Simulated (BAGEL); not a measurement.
# SiPNH6O (SMILES N[SiH](O)P) at HF/3-21G (density fitting with qzvpp-jkfit)

Aim: the vertical ionisation energy of SiPNH6O at HF/3-21G (density fitting with qzvpp-jkfit), from 2 runs. 

The calculation is run with BAGEL 1.2.2.

## (1) The system as given

SiPNH6O: 10 atoms, total charge 0, spin state singlet. As SMILES, `N[SiH](O)P`. The shape is that of a GFN2-xTB optimisation. This is one conformer, not always the lowest.

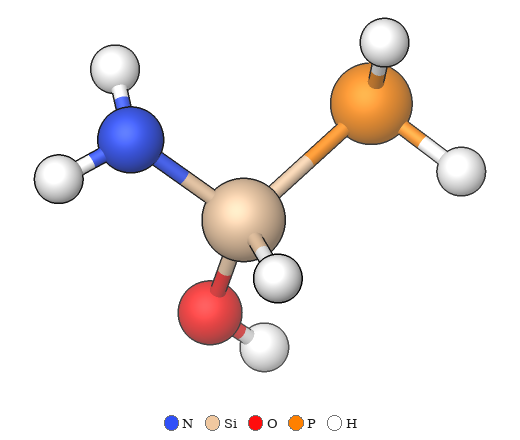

Viewed from a chosen angle; nitrogen blue, silicon light orange, oxygen red, phosphorus orange, hydrogen white.

## (2) A single-point energy at HF/3-21G (density fitting with qzvpp-jkfit)

The input, hf.json:

```json
{ "bagel": [

{
  "title": "molecule",
  "basis": "3-21g",
  "df_basis": "qzvpp-jkfit",
  "angstrom": "true",
  "geometry": [
    { "atom": "N", "xyz": [       0.425650,       1.604060,       0.195160 ] },
    { "atom": "Si", "xyz": [       0.061890,      -0.056100,       0.440620 ] },
    { "atom": "O", "xyz": [      -1.332270,      -0.238570,       1.273300 ] },
    { "atom": "P", "xyz": [      -0.176540,      -0.973760,      -1.594960 ] },
    { "atom": "H", "xyz": [       0.078480,       2.067180,      -0.629650 ] },
    { "atom": "H", "xyz": [       0.362730,       2.221720,       0.987520 ] },
    { "atom": "H", "xyz": [       1.155130,      -0.600520,       1.247140 ] },
    { "atom": "H", "xyz": [      -1.832980,      -1.049130,       1.254000 ] },
    { "atom": "H", "xyz": [       0.138510,      -2.256130,      -1.181950 ] },
    { "atom": "H", "xyz": [       1.119390,      -0.718740,      -1.991180 ] }
  ]
},

{ "title": "hf" },

{ "title": "print", "file": "orbitals.molden", "orbitals": "true" }

]}
```

On the command line:

```sh
$ BAGEL_NUM_THREADS=1 BAGEL hf.json > hf.out
```

Standard output:

```text
* using 1 threads per process

  ===============================================================
  ===============================================================

  *** Geometry ***

  { "atom" : "N", "xyz" : [      0.804362,      3.031234,      0.368799 ] },
  { "atom" : "Si", "xyz" : [      0.116955,     -0.106014,      0.832651 ] },
  { "atom" : "O", "xyz" : [     -2.517625,     -0.450832,      2.406188 ] },
  { "atom" : "P", "xyz" : [     -0.333612,     -1.840140,     -3.014038 ] },
  { "atom" : "H", "xyz" : [      0.148306,      3.906404,     -1.189866 ] },
  { "atom" : "H", "xyz" : [      0.685460,      4.198442,      1.866142 ] },
  { "atom" : "H", "xyz" : [      2.182879,     -1.134818,      2.356753 ] },
  { "atom" : "H", "xyz" : [     -3.463830,     -1.982568,      2.369717 ] },
  { "atom" : "H", "xyz" : [      0.261746,     -4.263468,     -2.233562 ] },
  { "atom" : "H", "xyz" : [      2.115341,     -1.358222,     -3.762785 ] },

  Number of auxiliary basis functions:      518

  Since a DF basis is specified, we compute 2- and 3-index integrals:
    o Being stored without compression. Storage requirement is 0.013 GB

  Number of basis functions:       56
  Number of electrons      :       50

    * METHOD: MOLECULE                             0.18

  *** RHF ***

  === Nuclear Repulsion ===
   230.2189672742

      * DIIS with orbital gradients will be used.

  === RHF iteration (3-21g) ===
      0       -758.35182662          0.02676061           0.05
      1       -758.48041527          0.01415001           0.05
      2       -758.52348206          0.00128993           0.04
      3       -758.52426880          0.00037211           0.04
      4       -758.52432308          0.00009885           0.04
      5       -758.52433149          0.00002501           0.05
      6       -758.52433210          0.00000719           0.05
      7       -758.52433215          0.00000181           0.05
      8       -758.52433215          0.00000063           0.05
      9       -758.52433215          0.00000026           0.05
     10       -758.52433215          0.00000006           0.05
     11       -758.52433215          0.00000003           0.05
     12       -758.52433215          0.00000001           0.05
    * SCF iteration converged.

    * Permanent dipole moment:
           (    0.000750,     0.241835,    -0.227282) a.u.

    * METHOD: HF                                   0.72

    * METHOD: PRINT                                0.01

  ===============================================================
```

Wall time 1.1 s (1 thread of Arm Neoverse V2, shared host); peak memory 0.093 GiB.

## (3) The doublet cation, same level

The input, calc.json:

```json
{ "bagel" : [

{
  "title" : "molecule",
  "basis" : "3-21g",
  "df_basis" : "qzvpp-jkfit",
  "angstrom" : "true",
  "geometry" : [
    { "atom" : "N", "xyz" : [    0.425650,    1.604060,    0.195160 ] },
    { "atom" : "Si", "xyz" : [    0.061890,   -0.056100,    0.440620 ] },
    { "atom" : "O", "xyz" : [   -1.332270,   -0.238570,    1.273300 ] },
    { "atom" : "P", "xyz" : [   -0.176540,   -0.973760,   -1.594960 ] },
    { "atom" : "H", "xyz" : [    0.078480,    2.067180,   -0.629650 ] },
    { "atom" : "H", "xyz" : [    0.362730,    2.221720,    0.987520 ] },
    { "atom" : "H", "xyz" : [    1.155130,   -0.600520,    1.247140 ] },
    { "atom" : "H", "xyz" : [   -1.832980,   -1.049130,    1.254000 ] },
    { "atom" : "H", "xyz" : [    0.138510,   -2.256130,   -1.181950 ] },
    { "atom" : "H", "xyz" : [    1.119390,   -0.718740,   -1.991180 ] }
  ]
},
{
  "title" : "uhf",
  "charge" : 1,
  "nopen" : 1
},
{
  "title" : "print",
  "file" : "orbitals.molden",
  "orbitals" : "true"
}

]}
```

On the command line:

```sh
$ BAGEL_NUM_THREADS=1 BAGEL calc.json > calc.out
```

Standard output:

```text
* using 1 threads per process

  ===============================================================
  ===============================================================

  *** Geometry ***

  { "atom" : "N", "xyz" : [      0.804362,      3.031234,      0.368799 ] },
  { "atom" : "Si", "xyz" : [      0.116955,     -0.106014,      0.832651 ] },
  { "atom" : "O", "xyz" : [     -2.517625,     -0.450832,      2.406188 ] },
  { "atom" : "P", "xyz" : [     -0.333612,     -1.840140,     -3.014038 ] },
  { "atom" : "H", "xyz" : [      0.148306,      3.906404,     -1.189866 ] },
  { "atom" : "H", "xyz" : [      0.685460,      4.198442,      1.866142 ] },
  { "atom" : "H", "xyz" : [      2.182879,     -1.134818,      2.356753 ] },
  { "atom" : "H", "xyz" : [     -3.463830,     -1.982568,      2.369717 ] },
  { "atom" : "H", "xyz" : [      0.261746,     -4.263468,     -2.233562 ] },
  { "atom" : "H", "xyz" : [      2.115341,     -1.358222,     -3.762785 ] },

  Number of auxiliary basis functions:      518

  Since a DF basis is specified, we compute 2- and 3-index integrals:
    o Being stored without compression. Storage requirement is 0.013 GB

  Number of basis functions:       56
  Number of electrons      :       50

    * METHOD: MOLECULE                             0.18

  *** Open-shell HF ***

  === Nuclear Repulsion ===
   230.2189672742

      * DIIS with orbital gradients will be used.

  === UHF iteration (3-21g) ===
      0       -757.98983972          0.05435178           0.09
      1       -758.13708721          0.03166086           0.09
      2       -758.17575273          0.01999431           0.09
      3       -758.19647490          0.00143613           0.08
      4       -758.19743271          0.00089145           0.09
      5       -758.19787582          0.00050712           0.09
      6       -758.19823800          0.00027850           0.09
      7       -758.19836810          0.00013428           0.09
      8       -758.19839903          0.00004983           0.09
      9       -758.19840211          0.00001615           0.09
     10       -758.19840255          0.00000852           0.09
     11       -758.19840272          0.00000386           0.09
     12       -758.19840279          0.00000206           0.09
     13       -758.19840282          0.00000126           0.09
     14       -758.19840283          0.00000068           0.09
     15       -758.19840284          0.00000035           0.09
     16       -758.19840284          0.00000016           0.09
     17       -758.19840284          0.00000009           0.09
     18       -758.19840284          0.00000006           0.09
     19       -758.19840284          0.00000003           0.09
     20       -758.19840284          0.00000002           0.09
     21       -758.19840284          0.00000001           0.09
     22       -758.19840284          0.00000001           0.09
    * SCF iteration converged.

    * S^2 (UHF) is 0.7596

    * Permanent dipole moment:
           (   -0.014297,     1.414570,     1.700586) a.u.

    * METHOD: UHF                                  2.18

    * METHOD: PRINT                                0.01

  ===============================================================
```

Wall time 2.5 s (1 thread of Arm Neoverse V2, shared host); peak memory 0.094 GiB.

## (4) Results

Level: HF/3-21G (density fitting with qzvpp-jkfit).

```
                                          quantity          value
                     singlet SiPNH6O: total energy  -758.52433 Eh
                    singlet SiPNH6O: dipole moment         0.84 D
                      singlet SiPNH6O: HOMO energy       -9.93 eV
                      singlet SiPNH6O: LUMO energy        4.42 eV
                    singlet SiPNH6O: HOMO–LUMO gap       14.34 eV
                      doublet cation: total energy  -758.19840 Eh
                              doublet cation: ⟨S²⟩          0.760
vertical ionisation energy (to the doublet cation)       8.869 eV
```

In words: The vertical ionisation energy comes to 8.87 eV (856 kJ/mol). The negative HOMO energy of the first species, 9.93 eV, lies 1.06 eV above that difference.
